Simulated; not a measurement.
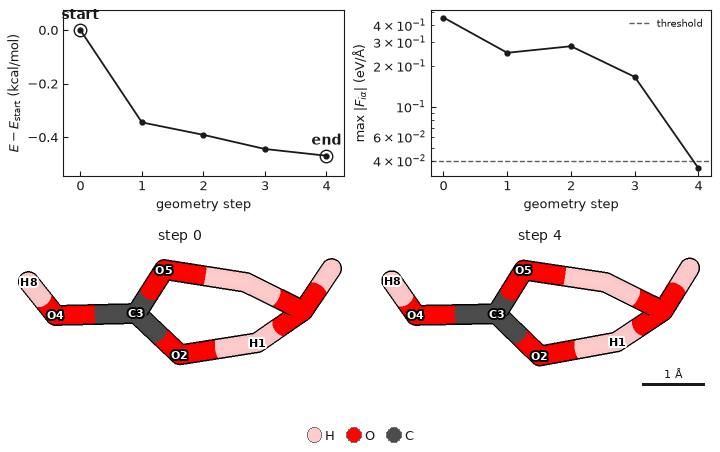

First and last geometry of a constrained relaxation of CH4O4, with the history of the run. A stick model, seen from a free direction.

The reaction that was planned forms O5–H6, H1–O7 and breaks H1–O2, H6–O7 (atoms numbered from 1 in input order).

Level of theory: RKS PBE0-D4/def2-SVP. (held fixed: the distance between atoms 5 (O) and 6 (H), the distance between atoms 1 (H) and 7 (O), the distance between atoms 1 (H) and 2 (O), the distance between atoms 6 (H) and 7 (O), counting from 1; force threshold 0.04 eV/Å; at most 150 steps)

Did the run converge, and what did it change?

Answer. It converged. Over 4 geometry steps the energy falls by 0.47 kcal/mol. Largest force component left free by the constraints: 0.46 eV/Å at the start, 0.035 eV/Å at the end. The largest move after the best rigid fit is that of an H atom, 0.055 Å. Largest moves by element: H 0.055 Å, O 0.020 Å, C 0.007 Å. Some distances before and after: C–O 1.261 → 1.267 Å, C–O 1.249 → 1.254 Å. Among the angles between lasting bonds that change: C–O–H 110.1° → 106.8°. The run took 10 s on 4 threads of Arm Neoverse N1, with other jobs on the host.
